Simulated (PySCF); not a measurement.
## Electronic structure of C$_{5}$H$_{7}$NOS (SMILES CCOc1ccsn1) in real space

Input

```
{"job": {"kind": "nmr", "xc": "PBE0", "basis": "pcSseg-1", "pop": false}, "charge": 0, "multiplicity": 1}
C     -2.146400     0.317000    -0.636000
C     -1.513600    -0.861800     0.090400
O     -0.435100    -0.463800     0.928400
C      0.706000    -0.127500     0.323700
C      1.836500     0.301900     1.078900
C      2.869100     0.568800     0.239200
S      2.390800     0.279300    -1.383500
N      0.874700    -0.179300    -0.973700
H     -1.427200     0.756300    -1.322000
H     -3.009500    -0.023700    -1.200300
H     -2.463800     1.071000     0.080400
H     -1.154900    -1.601200    -0.633600
H     -2.229100    -1.328400     0.771500
H      1.840000     0.389600     2.147700
H      3.858200     0.909800     0.467000
```

Launched as:

```sh
OMP_NUM_THREADS=1 python probes_run.py task.json out
```

Geometry: GFN2-xTB, NEB image 0 of 0 to 8.

Method: PBE0/pcSseg-1, SCF density, gas phase, non-relativistic (PySCF).

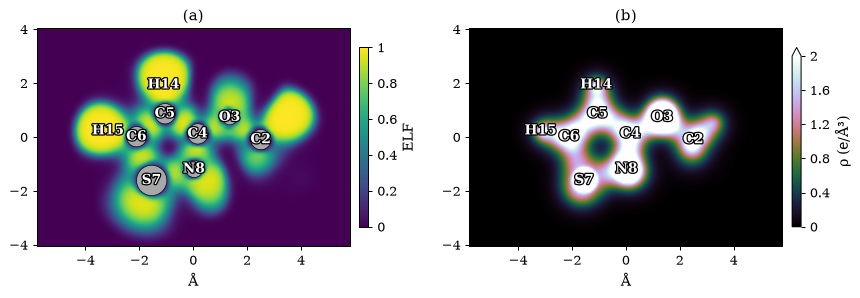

Figure 1. (a) ELF; (b) total electron density on the plane of atoms C5, C4 and N8. Grey discs cover the atomic cores in the ELF map.

**What does the map show?**

- The section cuts through C, O, S, N and H sites.
- C–N (1.31 Å): ρ at the midpoint is about 2.6 e/Å³; the ELF peaks at about 0.90 between the atoms, as expected for localised, covalent bonding.
- C–O (1.33 Å): the density is about 2.5 e/Å³ at the midpoint; the ELF peaks at about 0.90 between the atoms (a shared but strongly polarised pair).
- C–C (1.36 Å): the density is about 2.2 e/Å³ at the midpoint; the ELF peaks at about 0.95 between the atoms: localised, covalent bonding.
- S–N (1.64 Å): ρ at the midpoint is about 1.6 e/Å³; the ELF peaks at about 0.90 between the atoms (localised, covalent bonding).
- C–S (1.72 Å): the density is about 1.5 e/Å³ at the midpoint; the ELF peaks at about 0.90 between the atoms, as expected for a covalent bond.
- The ELF also peaks beside S7, N8 and O3, away from the bonds: lone-pair regions.

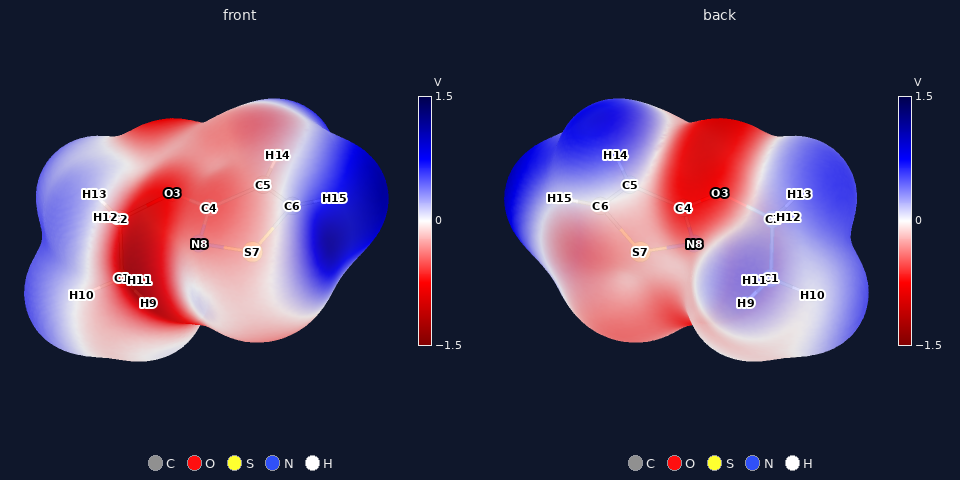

Figure 2. The electrostatic potential painted on the density surface at 0.001 e/bohr³, seen from the front and from behind; the colour scale runs from red (negative) to blue (positive).

**Describe the electrostatic potential map.**

The most negative region (about −1.2 V) lies over N8, the most positive (about +1.1 V) over C6, S7 and H15. N8 is a likely acceptor of a hydrogen bond.

**How polar is the molecule by this calculation?**

Its dipole moment is 0.90 D.

Run time: the PBE0/pcSseg-1 NMR shielding run behind this (15 atoms in its input) needed 34 s on one thread of Intel Xeon Platinum 8488C, with a peak memory of 0.81 GiB. The host was shared with other jobs.
